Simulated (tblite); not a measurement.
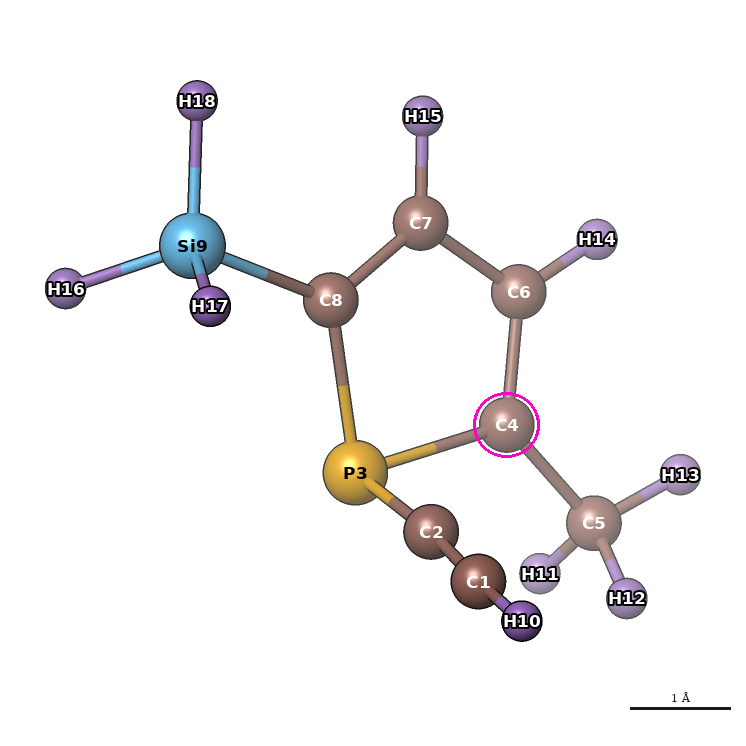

Orthographic view. Depth is shown by fading: the farther an atom, the more it takes the colour of the background. The computed structure is the end point of a GFN2-xTB optimisation. A GFN2-xTB frequency run at this geometry shows a minimum.

**Which atoms are bonded to the circled atom?**

The circled atom is C4; it is bonded to P3, C5, C6.

**What is the shortest path along bonds from the circled atom to H16?**

C4–P3–C8–Si9–H16, 4 bonds; through space the two are 5.05 Å apart.

**Of Si9 and H17, which is nearer the viewer?**

H17; the bond to Si9 points away from the viewer, so it looks shorter than its 1.47 Å.
